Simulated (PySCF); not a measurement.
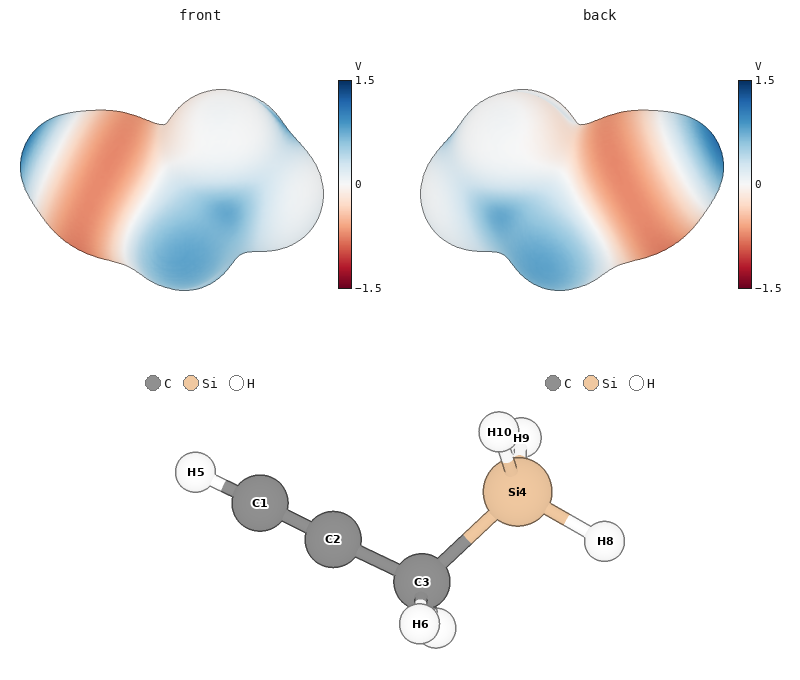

C3H6Si (SMILES C#CC[SiH3]). The molecular electrostatic potential painted on the density surface at 0.001 e/bohr³, seen from the front and from behind; red is negative and blue positive. The bare structure is drawn below in the same view.

Geometry: GFN2-xTB.

These are results of PySCF, PBE0/def2-SVPD, SCF density, gas phase, not measurements.

```yaml
atoms:
  - { symbol: C, position_ang: [2.3630, -0.2840, -0.0195] }
  - { symbol: C, position_ang: [1.2804, 0.2192, 0.0723] }
  - { symbol: C, position_ang: [-0.0329, 0.8031, 0.1777] }
  - { symbol: Si, position_ang: [-1.4068, -0.4889, -0.1401] }
  - { symbol: H, position_ang: [3.3181, -0.7099, -0.0968] }
  - { symbol: H, position_ang: [-0.1484, 1.2351, 1.1749] }
  - { symbol: H, position_ang: [-0.1139, 1.6209, -0.5427] }
  - { symbol: H, position_ang: [-2.6946, 0.1987, -0.0109] }
  - { symbol: H, position_ang: [-1.2542, -1.0314, -1.4900] }
  - { symbol: H, position_ang: [-1.3018, -1.5581, 0.8527] }
```

Question: Where is the surface potential most negative and most positive?

Answer: The most negative region (about −0.7 V, or −16 kcal/mol for a unit charge) lies over C1 and C2, the most positive (about +1.0 V, or +23 kcal/mol for a unit charge) over H5.

Question: What dipole moment does the calculation give?

Answer: Its dipole moment is 0.71 D.

Timing: the TDDFT PBE0/def2-SVPD run behind this (10 atoms in its input) took 27 s on one thread (processor not recorded).
